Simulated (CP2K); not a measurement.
**C2H6AlCl (dimethylaluminum chloride) at PBE/DZVP-MOLOPT-SR-GTH (core potential)**

What is the energy change on altering one bond length of C2H6AlCl (dimethylaluminum chloride) at PBE/DZVP-MOLOPT-SR-GTH (core potential)? 

The results are computed with CP2K 2026.2.

1 further run of the same task is left out (set aside as unsound or not needed).

**1. Starting point**

The species is C2H6AlCl (10 atoms), meant as a singlet with charge 0. As SMILES, `[CH3][Al]([CH3])[Cl]`. Geometry: relaxed at PBE0-D4/def2-TZVP.

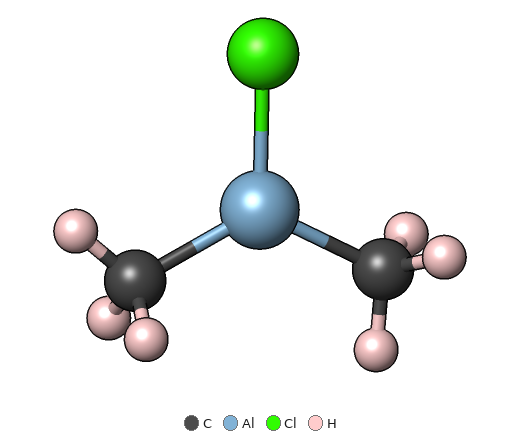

The structure, seen from a chosen angle (carbon dark grey, aluminium light blue, chlorine green, hydrogen pink).

**2. The energy at PBE/DZVP-MOLOPT-SR-GTH (core potential)**

job.inp reads:

```
&GLOBAL
  PROJECT job
  RUN_TYPE ENERGY
  PRINT_LEVEL MEDIUM
&END GLOBAL

&FORCE_EVAL
  METHOD Quickstep
  &DFT
    BASIS_SET_FILE_NAME BASIS_MOLOPT
    POTENTIAL_FILE_NAME GTH_POTENTIALS
    CHARGE 0
    MULTIPLICITY 1
    ! Quickstep
    &QS
      METHOD GPW
      EPS_DEFAULT 1.0E-10
    &END QS
    ! real-space grids
    &MGRID
      CUTOFF 400
      REL_CUTOFF 50
      NGRIDS 4
    &END MGRID
    ! cluster boundary conditions
    &POISSON
      PERIODIC NONE
      POISSON_SOLVER MULTIPOLE
    &END POISSON
    ! self-consistent field
    &SCF
      SCF_GUESS ATOMIC
      EPS_SCF 1.0E-06
      MAX_SCF 150
      ADDED_MOS 5
      &DIAGONALIZATION
        ALGORITHM STANDARD
      &END DIAGONALIZATION
      &MIXING
        METHOD BROYDEN_MIXING
        ALPHA 0.3
        NBUFFER 4
      &END MIXING
    &END SCF
    &XC
      &XC_FUNCTIONAL PBE
      &END XC_FUNCTIONAL
    &END XC
    ! extra output
    &PRINT
      &MOMENTS
        PERIODIC F
        REFERENCE COM
        MAX_MOMENT 1
      &END MOMENTS
      &MO ON
        ENERGIES T
        OCCUPATION_NUMBERS T
        NDIGITS 6
        &EACH
          QS_SCF 0
        &END EACH
        ADD_LAST NUMERIC
      &END MO
      &HIRSHFELD OFF
      &END HIRSHFELD
    &END PRINT
  &END DFT
  ! structure
  &SUBSYS
    &CELL
      ABC [angstrom] 9.7 11 10.9
      PERIODIC NONE
    &END CELL
    &COORD
      UNIT bohr
      C     -0.9783112     2.5666260    -1.8693171
      Al    -0.4767779    -0.8439517    -0.6092477
      C      1.4025547    -1.7616027     2.4065662
      Cl    -2.1019424    -3.8516398    -2.6747184
      H     -2.1191389     2.6150030    -3.5872671
      H     -1.9090013     3.7443033    -0.4448415
      H      0.8386605     3.4687813    -2.2790097
      H      0.1935080    -2.7801651     3.7403349
      H      2.1896257    -0.1196197     3.3803421
      H      2.9610119    -3.0377347     1.9373472
    &END COORD
    &TOPOLOGY
      &CENTER_COORDINATES
      &END CENTER_COORDINATES
    &END TOPOLOGY
    &KIND C
      BASIS_SET DZVP-MOLOPT-SR-GTH-q4
      POTENTIAL GTH-PBE-q4
    &END KIND
    &KIND Al
      BASIS_SET DZVP-MOLOPT-SR-GTH-q3
      POTENTIAL GTH-PBE-q3
    &END KIND
    &KIND Cl
      BASIS_SET DZVP-MOLOPT-SR-GTH-q7
      POTENTIAL GTH-PBE-q7
    &END KIND
    &KIND H
      BASIS_SET DZVP-MOLOPT-SR-GTH-q1
      POTENTIAL GTH-PBE-q1
    &END KIND
  &END SUBSYS
&END FORCE_EVAL
```

Launch:

```bash
$ OMP_NUM_THREADS=1 cp2k.psmp -i job.inp -o job.out
```

The program printed:

```text
CP2K| version string:                                       CP2K version 2026.2
[...]
 GLOBAL| Method name                                                        CP2K
[...]
 GLOBAL| Run type                                                         ENERGY
[...]
 DFT| Spin restricted Kohn-Sham (RKS) calculation                            RKS
 DFT| Multiplicity                                                             1
[...]
 DFT| Charge                                                                   0
[...]
 FUNCTIONAL| PBE:
 QS| Method:                                                                 GPW
[...]
 QS| Density cutoff [a.u.]:                                                200.0
[...]
 QS| Relative density cutoff [a.u.]:                                        25.0
[...]
                             - Atoms:                                         10
[...]
                             - Spherical basis functions:                     82
[...]
 Number of electrons:                                                         24
[...]
     1 NoMix/Diag. 0.30E+00    1.5     1.17920665       -31.0417529048 -3.10E+01
[...]
    22 Broy./Diag. 0.30E+00    1.8     0.00000035       -32.0414521044  7.41E-06
  *** SCF run converged in    22 steps ***
[...]
  Overlap energy of the core charge distribution:               0.00000169140155
  Self energy of the core charge distribution:                -74.48852323959025
  Core Hamiltonian energy:                                     20.34495501274827
  Hartree energy:                                              31.46744127689313
  Exchange-correlation energy:                                 -9.36532684582753
  Total energy:                                               -32.04145210437483
[...]
                     Mulliken Population Analysis
 #  Atom  Element  Kind  Atomic population                           Net charge
       1     C        1          4.425519                             -0.425519
       2     Al       2          2.258390                              0.741610
       3     C        1          4.424932                             -0.424932
       4     Cl       3          7.312146                             -0.312146
       5     H        4          0.928020                              0.071980
       6     H        4          0.930626                              0.069374
       7     H        4          0.930619                              0.069381
       8     H        4          0.929187                              0.070813
       9     H        4          0.931473                              0.068527
      10     H        4          0.929088                              0.070912
 # Total charge                             24.000000                 -0.000000
[...]
  Dipole moment [Debye]
    X=  0.8197481E+00 Y=  0.1497623E+01 Z=  0.1024785E+01  Total=      1.9912428
 ENERGY| Total FORCE_EVAL ( QS ) energy [hartree]            -32.041452104374834
[...]
```

Run time: 41 s. Hardware: 1 thread of Arm Neoverse V1, shared host; peak memory 1.3 GiB.

**3. The distorted shape, same level**

molecule.inp reads:

```
&GLOBAL
  PROJECT molecule
  RUN_TYPE ENERGY
  PRINT_LEVEL MEDIUM
&END GLOBAL

&FORCE_EVAL
  METHOD Quickstep
  &DFT
    BASIS_SET_FILE_NAME BASIS_MOLOPT
    POTENTIAL_FILE_NAME GTH_POTENTIALS
    CHARGE 0
    MULTIPLICITY 1
    &QS
      METHOD GPW
      EPS_DEFAULT 1.0E-10
    &END QS
    &MGRID
      CUTOFF 400
      REL_CUTOFF 50
      NGRIDS 4
    &END MGRID
    &POISSON
      PERIODIC NONE
      POISSON_SOLVER MULTIPOLE
    &END POISSON
    &SCF
      SCF_GUESS ATOMIC
      EPS_SCF 1.0E-06
      MAX_SCF 80
      ADDED_MOS 10
      &DIAGONALIZATION
        ALGORITHM STANDARD
      &END DIAGONALIZATION
      &MIXING
        METHOD PULAY_MIXING
        ALPHA 0.3
        NBUFFER 4
      &END MIXING
    &END SCF
    &XC
      &XC_FUNCTIONAL PBE
      &END XC_FUNCTIONAL
    &END XC
    &PRINT
      &MOMENTS
        PERIODIC F
        REFERENCE COM
        MAX_MOMENT 1
      &END MOMENTS
      &MO ON
        ENERGIES T
        OCCUPATION_NUMBERS T
        NDIGITS 6
        &EACH
          QS_SCF 0
        &END EACH
        ADD_LAST NUMERIC
      &END MO
      &HIRSHFELD OFF
      &END HIRSHFELD
    &END PRINT
  &END DFT
  &SUBSYS
    &CELL
      ABC [angstrom] 9.9 11.5 10.9
      PERIODIC NONE
    &END CELL
    &COORD
      C     -0.259709     1.835664    -0.661311
      Al     0.005691     0.030864     0.005489
      C      1.000191    -0.454736     1.601389
      Cl    -1.112300    -2.038200    -1.415400
      H     -0.863409     1.861264    -1.570411
      H     -0.752209     2.458864     0.092489
      H      0.701791     2.313064    -0.878111
      H      0.360391    -0.993736     2.307189
      H      1.416691     0.414164     2.116689
      H      1.824891    -1.130036     1.353089
    &END COORD
    &TOPOLOGY
      &CENTER_COORDINATES
      &END CENTER_COORDINATES
    &END TOPOLOGY
    &KIND C
      BASIS_SET DZVP-MOLOPT-SR-GTH-q4
      POTENTIAL GTH-PBE-q4
    &END KIND
    &KIND Al
      BASIS_SET DZVP-MOLOPT-SR-GTH-q3
      POTENTIAL GTH-PBE-q3
    &END KIND
    &KIND Cl
      BASIS_SET DZVP-MOLOPT-SR-GTH-q7
      POTENTIAL GTH-PBE-q7
    &END KIND
    &KIND H
      BASIS_SET DZVP-MOLOPT-SR-GTH-q1
      POTENTIAL GTH-PBE-q1
    &END KIND
  &END SUBSYS
&END FORCE_EVAL
```

Launch:

```bash
$ OMP_NUM_THREADS=1 cp2k.psmp molecule.inp > molecule.out
```

The program printed:

```text
CP2K| version string:                                       CP2K version 2026.2
[...]
 GLOBAL| Method name                                                        CP2K
[...]
 GLOBAL| Run type                                                         ENERGY
[...]
 DFT| Spin restricted Kohn-Sham (RKS) calculation                            RKS
 DFT| Multiplicity                                                             1
[...]
 DFT| Charge                                                                   0
[...]
 FUNCTIONAL| PBE:
 QS| Method:                                                                 GPW
[...]
 QS| Density cutoff [a.u.]:                                                200.0
[...]
 QS| Relative density cutoff [a.u.]:                                        25.0
[...]
                             - Atoms:                                         10
[...]
                             - Spherical basis functions:                     82
[...]
 Number of electrons:                                                         24
[...]
     1 NoMix/Diag. 0.30E+00    1.7     1.15671285       -30.9487413609 -3.09E+01
[...]
    20 Pulay/Diag. 0.30E+00    1.9     0.00000097       -31.9952121313  2.34E-06
  *** SCF run converged in    20 steps ***
[...]
  Overlap energy of the core charge distribution:               0.00000169112072
  Self energy of the core charge distribution:                -74.48852323959025
  Core Hamiltonian energy:                                     20.12323747013063
  Hartree energy:                                              31.64978848965934
  Exchange-correlation energy:                                 -9.27971654263374
  Total energy:                                               -31.99521213131329
[...]
                     Mulliken Population Analysis
 #  Atom  Element  Kind  Atomic population                           Net charge
       1     C        1          4.406874                             -0.406874
       2     Al       2          2.175859                              0.824141
       3     C        1          4.406855                             -0.406855
       4     Cl       3          7.476837                             -0.476837
       5     H        4          0.920405                              0.079595
       6     H        4          0.923251                              0.076749
       7     H        4          0.923293                              0.076707
       8     H        4          0.921462                              0.078538
       9     H        4          0.923742                              0.076258
      10     H        4          0.921422                              0.078578
 # Total charge                             24.000000                 -0.000000
[...]
  Dipole moment [Debye]
    X=  0.2135999E+01 Y=  0.3915674E+01 Z=  0.2692891E+01  Total=      5.2102451
 ENERGY| Total FORCE_EVAL ( QS ) energy [hartree]            -31.995212131313288
[...]
```

It took 39 s on 1 thread of Arm Neoverse V1, shared host; peak memory 1.3 GiB.

**4. What came out**

Level: PBE/DZVP-MOLOPT-SR-GTH (core potential).

| quantity | value |
| --- | --- |
| first shape: total energy | -32.04145 Eh |
| first shape: dipole moment | 1.99 D |
| first shape: HOMO energy | -6.51 eV |
| first shape: LUMO energy | -1.27 eV |
| first shape: HOMO–LUMO gap | 5.24 eV |
| distorted shape: total energy | -31.99521 Eh |
| distorted shape: dipole moment | 5.21 D |
| distorted shape: HOMO energy | -5.97 eV |
| distorted shape: LUMO energy | -2.08 eV |
| distorted shape: HOMO–LUMO gap | 3.89 eV |
| energy change with the Al2–Cl4 bond stretched from 2.114 to 2.748 Å | 1.258 eV |

What this shows: With the Al2–Cl4 bond stretched from 2.114 to 2.748 Å the energy rises by 1.26 eV (121 kJ/mol). The first shape isn't relaxed at this level, so the change isn't measured from a minimum.
